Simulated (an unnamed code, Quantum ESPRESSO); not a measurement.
# Charging 1T-TaS2, 1 layer, part 2 of 4

How does the Fermi level of 1T-TaS2, 1 layer move as charge is added against a counter-electrode?

Quantum ESPRESSO 7.5; plane-wave DFT, PBEsol, GBRV ultrasoft pseudopotentials; geometry by the unnamed code with PAW datasets.

So far: The starting structure; Geometry from the unnamed code.

## 3. Self-consistent run: charge -0.029 e

ESM with bc3 puts vacuum below and a metal electrode at the cell's upper end, z = c/2, which holds the counter charge and sets the zero of potential. tot_charge counts missing electrons, so a negative value adds electrons. The energies and forces that the log prints for charged cells are not used here.

Level of this step: plane-wave DFT, PBEsol, GBRV ultrasoft pseudopotentials (Quantum ESPRESSO 7.5).

Contents of q0.in:

```
&control
  prefix = 'q0'
  outdir = './out'
  pseudo_dir = './pseudo'
  calculation = 'scf'
  tprnfor = .true.
/
&system
  ibrav = 0
  nat = 3
  ntyp = 2
  ecutwfc = 40
  ecutrho = 200
  occupations = 'smearing'
  smearing = 'fd'
  degauss = 0.004
  assume_isolated = 'esm'
  esm_bc = 'bc3'
  tot_charge = -0.029
/
&electrons
  conv_thr = 1e-08
  mixing_beta = 0.4
  electron_maxstep = 120
  mixing_mode = 'local-TF'
/
ATOMIC_SPECIES
  S   32.0600  s_pbesol_v1.4.uspp.F.UPF
  Ta  180.9479  ta_pbesol_v1.uspp.F.UPF
CELL_PARAMETERS angstrom
  3.38119578667076 0.00000000000000 -0.00000000000000
  -1.69059789333538 2.92820144642579 -0.00000000000000
  -0.00000000000000 -0.00000000000000 19.48796024440000
ATOMIC_POSITIONS crystal
  S   0.666666666667 0.333333333333 0.075408298337
  Ta  0.000000000000 0.000000000000 0.153941202052
  S   0.333333333333 0.666666666667 0.232474103144
K_POINTS automatic
  30 30 1 0 0 0
```

Run with:

```console
$ OMP_NUM_THREADS=1 mpirun -n 4 pw.x -nk 4 -in q0.in > q0.out
```

What it wrote:

```text
Program PWSCF v.7.5 starts
[citation notice left out]

     Parallel version (MPI & OpenMP), running on       4 processor cores
     Number of MPI processes:                 4
     Threads/MPI process:                     1

     MPI processes distributed on     1 nodes
[...]
Current dimensions of program PWSCF are:
     Max number of different atomic species (ntypx) = 10
     Max number of k-points (npk) =  40000
     Max angular momentum in pseudopotentials (lmaxx) =  4
     Message from routine setup:
     using ibrav=0 with symmetry is DISCOURAGED, use correct ibrav instead

     K-points division:     npool     =       4
     Subspace diagonalization in iterative solution of the eigenvalue problem:
     a serial algorithm will be used

     G-vector sticks info
     --------------------
     sticks:   dense  smooth     PW     G-vecs:    dense   smooth      PW
     Sum         559     451    139                62247    44483    7419

     Using Slab Decomposition

     bravais-lattice index     =            0
     lattice parameter (alat)  =       6.3895  a.u.
     unit-cell volume          =    1302.0698 (a.u.)^3
     number of atoms/cell      =            3
     number of atomic types    =            2
     number of electrons       =        25.03
     number of Kohn-Sham states=           17
     kinetic-energy cutoff     =      40.0000  Ry
     charge density cutoff     =     200.0000  Ry
     scf convergence threshold =      1.0E-08
     mixing beta               =       0.4000
     number of iterations used =            8  local-TF  mixing
     Exchange-correlation= SLA  PW   PSX  PSC
                           (   1   4  10   8   0   0   0)

     Effective Screening Medium Method
     =================================
     Boundary Conditions: Vacuum-Slab-Metal
     total charge in unit cell        =  -0.0290
     grid points for fit at edges     =        4

     celldm(1)=   6.389534  celldm(2)=   0.000000  celldm(3)=   0.000000
     celldm(4)=   0.000000  celldm(5)=   0.000000  celldm(6)=   0.000000

     crystal axes: (cart. coord. in units of alat)
               a(1) = (   1.000000   0.000000  -0.000000 )
               a(2) = (  -0.500000   0.866025  -0.000000 )
               a(3) = (  -0.000000  -0.000000   5.763630 )

     reciprocal axes: (cart. coord. in units 2 pi/alat)
               b(1) = (  1.000000  0.577350  0.000000 )
               b(2) = (  0.000000  1.154701  0.000000 )
               b(3) = (  0.000000  0.000000  0.173502 )

     PseudoPot. # 1 for S  read from file:
     ./pseudo/s_pbesol_v1.4.uspp.F.UPF
     Pseudo is Ultrasoft + core correction, Zval =  6.0
     Generated by new atomic code, or converted to UPF format
     Using radial grid of  907 points,  6 beta functions with:
                l(1) =   0
                l(2) =   0
                l(3) =   1
                l(4) =   1
                l(5) =   2
                l(6) =   2
     Q(r) pseudized with  8 coefficients,  rinner =    1.300   1.300   1.300
                                                       1.300   1.300

     PseudoPot. # 2 for Ta read from file:
     ./pseudo/ta_pbesol_v1.uspp.F.UPF
     Pseudo is Ultrasoft + core correction, Zval = 13.0
     Generated by new atomic code, or converted to UPF format
     Using radial grid of  921 points,  7 beta functions with:
                l(1) =   0
                l(2) =   0
                l(3) =   1
                l(4) =   1
                l(5) =   2
                l(6) =   2
                l(7) =   3
     Q(r) pseudized with  6 coefficients,  rinner =    1.300   1.300   1.300
                                                       1.300   1.300   1.300
                                                       1.300

     atomic species   valence    mass     pseudopotential
     S                 6.00    32.06000     S ( 1.00)
     Ta               13.00   180.94790     Ta( 1.00)

      6 Sym. Ops. (no inversion) found

   Cartesian axes

     site n.     atom                  positions (alat units)
         1        S      tau(   1) = (   0.5000000   0.2886751   0.4346255  )
         2        Ta     tau(   2) = (   0.0000000   0.0000000   0.8872601  )
         3        S      tau(   3) = (  -0.0000000   0.5773503   1.3398946  )

     number of k points=    91  Fermi-Dirac smearing, width (Ry)=  0.0040
                       cart. coord. in units 2pi/alat
        k(    1) = (   0.0000000   0.0000000   0.0000000), wk =   0.0022222
        k(    2) = (   0.0000000   0.0384900   0.0000000), wk =   0.0133333
        k(    3) = (   0.0000000   0.0769800   0.0000000), wk =   0.0133333
        k(    4) = (   0.0000000   0.1154701   0.0000000), wk =   0.0133333
        k(    5) = (   0.0000000   0.1539601   0.0000000), wk =   0.0133333
        k(    6) = (   0.0000000   0.1924501   0.0000000), wk =   0.0133333
        k(    7) = (   0.0000000   0.2309401   0.0000000), wk =   0.0133333
        k(    8) = (   0.0000000   0.2694301   0.0000000), wk =   0.0133333
        k(    9) = (   0.0000000   0.3079201   0.0000000), wk =   0.0133333
        k(   10) = (   0.0000000   0.3464102   0.0000000), wk =   0.0133333
[...]
k(   91) = (   0.3333333   0.5773503   0.0000000), wk =   0.0044444

     Dense  grid:    62247 G-vectors     FFT dimensions: (  30,  30, 180)

     Smooth grid:    44483 G-vectors     FFT dimensions: (  25,  25, 150)

     Initial potential from superposition of free atoms

     starting charge      24.9989, renormalised to      25.0290

     negative rho (up, down):  9.266E-02 0.000E+00
     Starting wfcs are   21 randomized atomic wfcs

     Self-consistent Calculation

     iteration #  1     ecut=    40.00 Ry     beta= 0.40
     Davidson diagonalization with overlap
     ethr =  1.00E-02,  avg # of iterations =  2.0

     Threshold (ethr) on eigenvalues was too large:
     Diagonalizing with lowered threshold

     Davidson diagonalization with overlap
     ethr =  9.34E-04,  avg # of iterations =  6.3

     negative rho (up, down):  9.275E-02 0.000E+00

     total energy              =    -189.99239482 Ry
     estimated scf accuracy    <       0.19860557 Ry

     iteration #  2     ecut=    40.00 Ry     beta= 0.40
[...]
negative rho (up, down):  9.393E-02 0.000E+00

[...]
c_bands:  1 eigenvalues not converged
     c_bands:  1 eigenvalues not converged
     c_bands:  1 eigenvalues not converged
     c_bands:  1 eigenvalues not converged
     c_bands:  2 eigenvalues not converged
     c_bands:  2 eigenvalues not converged
     c_bands:  2 eigenvalues not converged
     c_bands:  1 eigenvalues not converged
     c_bands:  1 eigenvalues not converged
     c_bands:  1 eigenvalues not converged
     c_bands:  1 eigenvalues not converged
     c_bands:  4 eigenvalues not converged
     c_bands:  3 eigenvalues not converged
     c_bands:  2 eigenvalues not converged
     c_bands:  1 eigenvalues not converged
     c_bands:  1 eigenvalues not converged
[...]
negative rho (up, down):  9.643E-02 0.000E+00

[...]
total energy              =    -190.01621680 Ry
     estimated scf accuracy    <       0.00157974 Ry

     iteration # 11     ecut=    40.00 Ry     beta= 0.40
[...]
c_bands:  1 eigenvalues not converged
     c_bands:  1 eigenvalues not converged
     c_bands:  1 eigenvalues not converged
     c_bands:  1 eigenvalues not converged
     c_bands:  1 eigenvalues not converged
     c_bands:  1 eigenvalues not converged
     c_bands:  2 eigenvalues not converged
     c_bands:  1 eigenvalues not converged
[...]
negative rho (up, down):  9.654E-02 0.000E+00

[...]
total energy              =    -190.01622809 Ry
     estimated scf accuracy    <       0.00106714 Ry

     iteration # 12     ecut=    40.00 Ry     beta= 0.40
[...]
c_bands:  1 eigenvalues not converged
     c_bands:  1 eigenvalues not converged
     c_bands:  1 eigenvalues not converged
     c_bands:  1 eigenvalues not converged
[...]
negative rho (up, down):  9.659E-02 0.000E+00

[...]
total energy              =    -190.01592483 Ry
     estimated scf accuracy    <       0.00096997 Ry

     iteration # 13     ecut=    40.00 Ry     beta= 0.40
[...]
c_bands:  1 eigenvalues not converged
[...]
negative rho (up, down):  9.698E-02 0.000E+00

[...]
total energy              =    -190.01654848 Ry
     estimated scf accuracy    <       0.00019915 Ry

     iteration # 14     ecut=    40.00 Ry     beta= 0.40
[...]
negative rho (up, down):  9.692E-02 0.000E+00

[...]
total energy              =    -190.01652326 Ry
     estimated scf accuracy    <       0.00040309 Ry

[...]
iteration # 21     ecut=    40.00 Ry     beta= 0.40
[...]
c_bands:  2 eigenvalues not converged
[...]
negative rho (up, down):  9.726E-02 0.000E+00

[...]
total energy              =    -190.01627246 Ry
     estimated scf accuracy    <       0.00000131 Ry

     iteration # 22     ecut=    40.00 Ry     beta= 0.40
[...]
c_bands:  2 eigenvalues not converged
     c_bands:  2 eigenvalues not converged
     c_bands:  1 eigenvalues not converged
[...]
negative rho (up, down):  9.727E-02 0.000E+00

[...]
total energy              =    -190.01627632 Ry
     estimated scf accuracy    <       0.00000076 Ry

     iteration # 23     ecut=    40.00 Ry     beta= 0.40
[...]
c_bands:  1 eigenvalues not converged
     c_bands:  2 eigenvalues not converged
[...]
negative rho (up, down):  9.727E-02 0.000E+00

[...]
total energy              =    -190.01627249 Ry
     estimated scf accuracy    <       0.00000026 Ry

     iteration # 24     ecut=    40.00 Ry     beta= 0.40
[...]
c_bands:  2 eigenvalues not converged
     c_bands:  2 eigenvalues not converged
[...]
negative rho (up, down):  9.727E-02 0.000E+00

[...]
total energy              =    -190.01626840 Ry
     estimated scf accuracy    <       0.00000008 Ry

     iteration # 25     ecut=    40.00 Ry     beta= 0.40
[...]
c_bands:  1 eigenvalues not converged
[...]
negative rho (up, down):  9.725E-02 0.000E+00

[...]
total energy              =    -190.01626077 Ry
     estimated scf accuracy    <       0.00000004 Ry

     iteration # 26     ecut=    40.00 Ry     beta= 0.40
[...]
negative rho (up, down):  9.725E-02 0.000E+00

[...]
total energy              =    -190.01625635 Ry
     estimated scf accuracy    <       0.00000012 Ry

     iteration # 27     ecut=    40.00 Ry     beta= 0.40
[...]
negative rho (up, down):  9.726E-02 0.000E+00

[...]
total energy              =    -190.01625578 Ry
     estimated scf accuracy    <       0.00000007 Ry

     iteration # 28     ecut=    40.00 Ry     beta= 0.40
[...]
negative rho (up, down):  9.725E-02 0.000E+00

[...]
End of self-consistent calculation

          k = 0.0000 0.0000 0.0000 (  5607 PWs)   bands (ev):

   -71.7728 -38.1865 -38.1744 -38.1744 -17.5353 -16.0673  -9.0808  -6.7231
    -6.7231  -5.5081  -3.6514  -3.6514  -2.7954  -2.7954  -2.4953   1.0724
     1.0724

          k = 0.0000 0.0385 0.0000 (  5589 PWs)   bands (ev):

   -71.7727 -38.1858 -38.1773 -38.1750 -17.5189 -16.0653  -9.0611  -6.7881
    -6.7144  -5.4507  -3.8263  -3.7421  -2.7460  -2.7000  -2.4470   0.7039
     1.0044

          k = 0.0000 0.0770 0.0000 (  5593 PWs)   bands (ev):

   -71.7724 -38.1860 -38.1841 -38.1770 -17.4702 -16.0592  -9.0028  -6.9488
    -6.6894  -5.3147  -4.2167  -3.9408  -2.7324  -2.4881  -2.2902   0.7145
     0.9014

          k = 0.0000 0.1155 0.0000 (  5595 PWs)   bands (ev):

   -71.7718 -38.2000 -38.1815 -38.1803 -17.3903 -16.0493  -8.9075  -7.1503
    -6.6513  -5.1625  -4.6927  -4.1659  -2.7864  -2.2422  -2.0934   0.5693
     1.0282

          k = 0.0000 0.1540 0.0000 (  5615 PWs)   bands (ev):

   -71.7710 -38.2187 -38.1847 -38.1780 -17.2816 -16.0357  -8.7787  -7.3569
    -6.6056  -5.2343  -5.0055  -4.3830  -2.8817  -1.9973  -1.9005   0.4103
     1.0178

          k = 0.0000 0.1925 0.0000 (  5615 PWs)   bands (ev):

   -71.7701 -38.2411 -38.1899 -38.1738 -17.1470 -16.0187  -8.6233  -7.5472
    -6.5596  -5.7528  -4.9306  -4.5752  -3.0099  -1.7693  -1.7170   0.3156
     1.0268

[...]
the Fermi energy is    -2.8861 ev

!    total energy              =    -190.01625718 Ry
     estimated scf accuracy    <          5.6E-09 Ry
     smearing contrib. (-TS)   =      -0.00108603 Ry
     internal energy E=F+TS    =    -190.01517115 Ry

     The total energy is F=E-TS. E is the sum of the following terms:
     one-electron contribution =   -5122.40642306 Ry
     hartree contribution      =    2558.49108891 Ry
     xc contribution           =     -58.70752325 Ry
     ewald contribution        =    2432.60768625 Ry

     convergence has been achieved in  28 iterations

     negative rho (up, down):  9.725E-02 0.000E+00

     Forces acting on atoms (cartesian axes, Ry/au):

     atom    1 type  1   force =     0.00000000    0.00000000    0.01281713
     atom    2 type  2   force =     0.00000000   -0.00000000   -0.00179827
     atom    3 type  1   force =     0.00000000    0.00000000   -0.01073168

     Total force =     0.016813     Total SCF correction =     0.000228

[...]
=------------------------------------------------------------------------------=
   JOB DONE.
=------------------------------------------------------------------------------=
[...]
```

Numbers from this step:

```
Fermi energy                                                   : -2.886 eV
vacuum line at the lower end of the cell, over the Fermi level : 5.131 eV
slope of the potential above                                   : -0.5279 eV/Å
vacuum line at the upper end of the cell, over the Fermi level : 2.887 eV
```

Electrostatic potential energy of an electron; zero at the Fermi level. Potential energy, planar mean against z:

```tsv
z (Å)	potential energy, planar mean (eV)
-9	5.13
-8	5.13
-7	5.13
-6	5.13
-5	5.13
-4	5.13
-3	5.13
-2	5.13
-1	5.11
0	4.72
1	-4.47
2	-7.34
3	-7.08
4	-7.27
5	-4.46
6	4.40
7	4.32
8	3.81
9	3.28
```

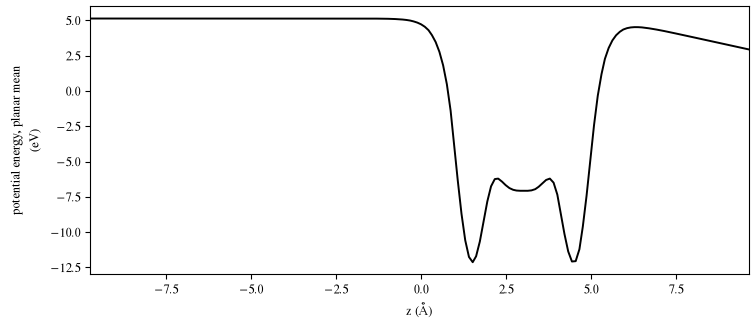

Potential energy, planar mean against z.

The run needed 28 iterations to bring the estimated error under 1e-08 Ry.

Inside the slab this potential holds the local part of the pseudopotentials, which can be repulsive at the nuclei; only its value in the vacuum has a meaning of its own.

Gauss's law asks for a slope of 180.95 q/A = -0.530 eV/Å in the gap; the run gives -0.528.

## 4. Self-consistent run: charge -0.0145 e

The charge is stepped; where the run before has converged, its density is the start.

q1.in, as its differences from the input of step 3:

```diff
@@ -1,3 +1,3 @@
 &control
-  prefix = 'q0'
+  prefix = 'q1'
   outdir = './out'
@@ -18,3 +18,3 @@
   esm_bc = 'bc3'
-  tot_charge = -0.029
+  tot_charge = -0.0145
 /
@@ -25,2 +25,3 @@
   mixing_mode = 'local-TF'
+  startingpot = 'file'
 /
```

Run with:

```console
$ cp -r out/q0.save out/q1.save
$ OMP_NUM_THREADS=1 mpirun -n 4 pw.x -nk 4 -in q1.in > q1.out
```

What it wrote:

```text
[banner, memory and clock lines left out]
Program PWSCF v.7.5 starts
[...]
Message from routine setup:
[...]
number of electrons       =        25.01
     number of Kohn-Sham states=           17
     kinetic-energy cutoff     =      40.0000  Ry
     charge density cutoff     =     200.0000  Ry
[...]
number of k points=    91  Fermi-Dirac smearing, width (Ry)=  0.0040
[...]
Dense  grid:    62247 G-vectors     FFT dimensions: (  30,  30, 180)
[...]
The initial density is read from file :
[...]
negative rho (up, down):  9.719E-02 0.000E+00
     Starting wfcs are   21 randomized atomic wfcs
[...]
negative rho (up, down):  9.723E-02 0.000E+00
[...]
estimated scf accuracy    <       0.01112099 Ry
[...]
negative rho (up, down):  9.741E-02 0.000E+00
[...]
estimated scf accuracy    <       0.00627701 Ry
[...]
negative rho (up, down):  9.713E-02 0.000E+00
[...]
estimated scf accuracy    <       0.00037572 Ry
[...]
negative rho (up, down):  9.706E-02 0.000E+00
[...]
estimated scf accuracy    <       0.00075192 Ry
[...]
negative rho (up, down):  9.697E-02 0.000E+00
[...]
estimated scf accuracy    <       0.00070076 Ry
[...]
negative rho (up, down):  9.696E-02 0.000E+00
[...]
estimated scf accuracy    <       0.00013214 Ry
[...]
negative rho (up, down):  9.700E-02 0.000E+00
[...]
estimated scf accuracy    <       0.00007719 Ry
[...]
negative rho (up, down):  9.706E-02 0.000E+00
[...]
estimated scf accuracy    <       0.00000208 Ry
[...]
negative rho (up, down):  9.706E-02 0.000E+00
[...]
estimated scf accuracy    <       0.00002074 Ry
[...]
negative rho (up, down):  9.712E-02 0.000E+00
[...]
estimated scf accuracy    <       0.00003380 Ry
[...]
negative rho (up, down):  9.718E-02 0.000E+00
[...]
estimated scf accuracy    <       0.00000409 Ry
[...]
negative rho (up, down):  9.721E-02 0.000E+00
[...]
estimated scf accuracy    <       0.00000604 Ry
[...]
negative rho (up, down):  9.726E-02 0.000E+00
[...]
estimated scf accuracy    <       0.00000062 Ry
[...]
negative rho (up, down):  9.724E-02 0.000E+00
[...]
estimated scf accuracy    <       0.00000062 Ry
[...]
negative rho (up, down):  9.726E-02 0.000E+00
[...]
estimated scf accuracy    <       0.00000038 Ry
[...]
negative rho (up, down):  9.726E-02 0.000E+00
[...]
estimated scf accuracy    <       0.00000091 Ry
[...]
negative rho (up, down):  9.726E-02 0.000E+00
[...]
estimated scf accuracy    <       0.00000013 Ry
[...]
negative rho (up, down):  9.726E-02 0.000E+00
[...]
estimated scf accuracy    <       0.00000001 Ry
[...]
negative rho (up, down):  9.726E-02 0.000E+00
[...]
estimated scf accuracy    <       0.00000001 Ry
[...]
negative rho (up, down):  9.726E-02 0.000E+00
[...]
estimated scf accuracy    <       0.00000004 Ry
[...]
negative rho (up, down):  9.726E-02 0.000E+00
[...]
estimated scf accuracy    <       0.00000002 Ry
[...]
negative rho (up, down):  9.726E-02 0.000E+00
[...]
estimated scf accuracy    <       0.00000002 Ry
[...]
negative rho (up, down):  9.727E-02 0.000E+00
[...]
the Fermi energy is    -4.0057 ev
!    total energy              =    -190.01256840 Ry
     estimated scf accuracy    <          7.0E-09 Ry
     smearing contrib. (-TS)   =      -0.00106982 Ry
     internal energy E=F+TS    =    -190.01149858 Ry
[...]
one-electron contribution =   -5120.36789275 Ry
     hartree contribution      =    2556.44760849 Ry
     xc contribution           =     -58.69890057 Ry
     ewald contribution        =    2432.60768625 Ry
     convergence has been achieved in  23 iterations
     negative rho (up, down):  9.727E-02 0.000E+00
[...]
Total force =     0.017238     Total SCF correction =     0.000196
[...]
```

This step gave:

* Fermi energy: -4.006 eV
* vacuum line at the lower end of the cell, over the Fermi level: 5.133 eV
* slope of the potential above: -0.2639 eV/Å
* vacuum line at the upper end of the cell, over the Fermi level: 4.006 eV

The electrode's potential over the Fermi level goes from 2.887 to 4.006 eV, the far face's from 5.131 to 5.133 eV.

(Part 2 of 4 ends here.)

[Logs are printed without paths, hosts, clocks, repeated set-up lines and the standing remarks that a program may print on its own settings, such as how far it seeks lower states.]

[Hosts, paths, dates, database ids (printed as entryN), source tags and the programs' standing remarks are cut or masked in the printed files.]

[Maps of the electrostatic potential energy from the unnamed code leave out the sawtooth potential of an applied field or a dipole correction, so their vacuum need not be flat; planar profiles and work functions include it.]
